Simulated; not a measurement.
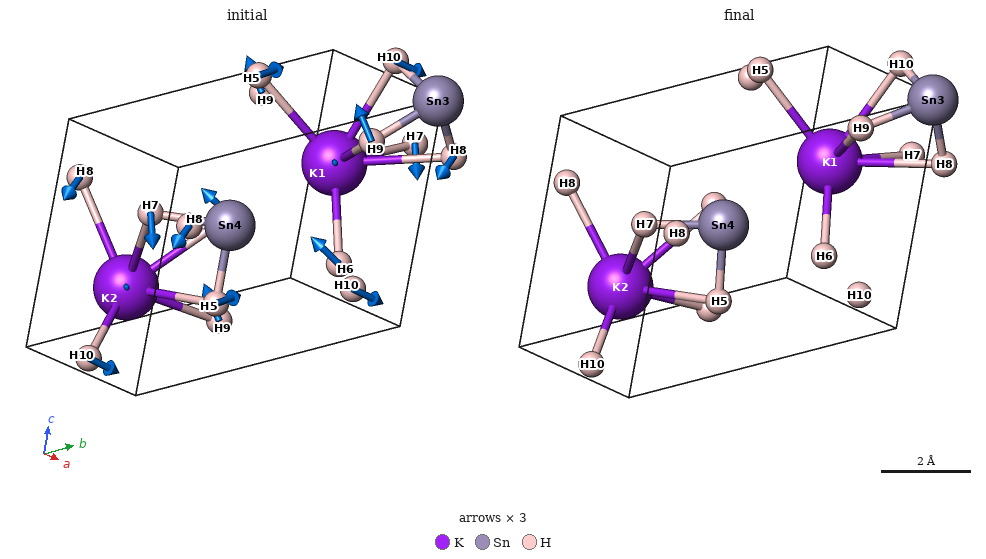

The structure of a crystal of KSnH3 (built on the NaNbO3-161 type type) before (left) and after (right) a relaxation, at one scale. The blue arrows give the displacements (the part carried along by the change of the cell is left out), magnified 3 times.

A ball-and-stick model of the cell of the calculation, seen slightly off an axis.

The calculation used DFT, r2SCAN+rVV10, plane waves, PAW.

The input:
```yaml
crystal:
  lattice:
    - [3.4212404805, 1.9752541124, 4.7794598199]
    - [-3.4212404805, 1.9752541124, 4.7794598199]
    - [0.0, -3.9505082247, 4.7794598199]
  atoms:
    - { symbol: K, position: [0.7399103724, 0.7399103724, 0.7399103724] }
    - { symbol: K, position: [0.2399103724, 0.2399103724, 0.2399103724] }
    - { symbol: Sn, position: [0.9891914713, 0.9891914713, 0.9891914713] }
    - { symbol: Sn, position: [0.4891914713, 0.4891914713, 0.4891914713] }
    - { symbol: H, position: [0.6199279089, 0.4299950891, 0.1924761583] }
    - { symbol: H, position: [0.1924761583, 0.6199279089, 0.4299950891] }
    - { symbol: H, position: [0.4299950891, 0.1924761583, 0.6199279089] }
    - { symbol: H, position: [0.9299950891, 0.1199279089, 0.6924761583] }
    - { symbol: H, position: [0.1199279089, 0.6924761583, 0.9299950891] }
    - { symbol: H, position: [0.6924761583, 0.9299950891, 0.1199279089] }
kpoints:
  mp_grid: { grid: [4, 4, 4] }
hamiltonian:
  xc: r2scan
  dispersion: rvv10
scf:
  occupations: { method: fermi_dirac, width: 0.03 }
relax:
  f_tol: 0.01
  cell: {}
  max_steps: 120
```

Command:
```bash
dft run input.yaml --threads 4 --pin off --max-ram 4608MiB --backend cpu --events-out ev --progress --plain --runs-dir out
```

Q: Describe what moved and what it gained.

A: The largest moves relative to the cell, 0.31 Å, are those of H5, H6, H7, H8, H9 and H10. H9 goes roughly along [−2 −1 3]. Largest moves by element: H 0.31 Å, K 0.03 Å, Sn 0.02 Å. The drawn cell changes as follows: a = b = c 6.201 → 6.269 Å (+1.1 %), α 67.0° → 67.6°, β 67.0° → 67.6°, γ 67.0° → 67.6°; the volume changes by +4.5 %. Among the contacts that change: K1–H5 2.718 → 2.649 Å, K1–H10 2.896 → 2.872 Å, Sn3–H10 1.818 → 1.799 Å. Bond angles that change, for instance: K1–H6–Sn4 129.7° → 139.8°, K1–H6–K2 110.6° → 116.2°, H5–K2–H10 67.9° → 71.0°. The space group stays R3c (No. 161). The energy falls by 33.0 meV per cell of the calculation in 6 accepted moves (7 points after the start). Largest force component: 0.17 eV/Å at the start, 0.0012 eV/Å at the end. The pressure goes from −0.10 to 0.01 GPa. At 1 point the geometry stayed and the basis and grid were re-selected for the new cell (energy shift of 1.1 meV per cell of the calculation at most each time). Cost: 110 s on 4 threads of Arm Neoverse N1 (shared host), peak memory 1.1 GiB.
